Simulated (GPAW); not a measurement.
# C chain with one O atom in line: one junction, four ways to compute it

The conductance of a C chain with one O atom in line at zero bias, for electrons of each energy, on one geometry (GPAW), by PBE and DZP basis; PBE and SZP basis; PBE and SZ basis; RPBE and DZP basis. SZ, SZP and DZP are atomic-orbital bases of growing size. The atoms stand where they were built, without relaxation. Both spins are treated alike.

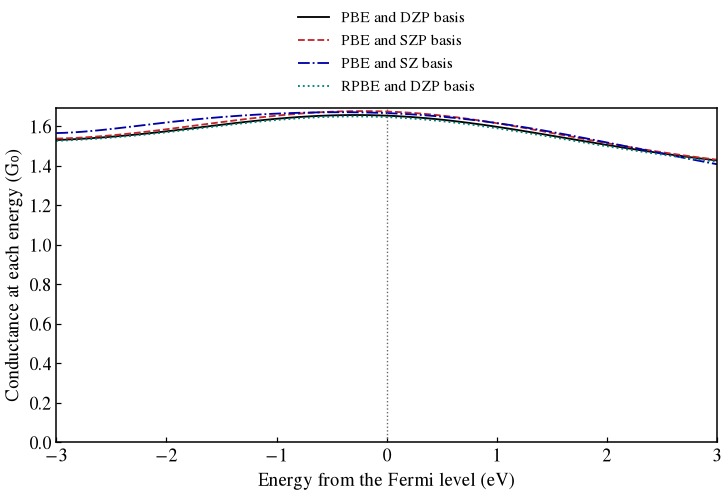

| run | conductance at the Fermi level (G₀ = 2e²/h) |
| --- | --- |
| PBE and DZP basis | 1.65 |
| PBE and SZP basis | 1.67 |
| PBE and SZ basis | 1.67 |
| RPBE and DZP basis | 1.65 |

At the Fermi level the conductances lie within 2 % of each other. Over the whole window the curves differ from the first one by 0.01, 0.03 and 0.01 (root mean square). The largest difference from the first one anywhere in the window is 0.045 G₀.

Wall times in the study that this comes from, which may hold more runs than are used here (GPAW, transmission, C12O, 13 atoms, k-mesh 1×1×5, transverse mesh 1×1), all on 1 thread of Arm Neoverse V2, shared host:

| level | basis | wall time |
| --- | --- | --- |
| PBE, LCAO | dzp | 25 s |
| PBE, LCAO | szp(dzp) | 20 s |
| PBE, LCAO | sz(dzp) | 14 s |
| RPBE, LCAO | dzp | 25 s |
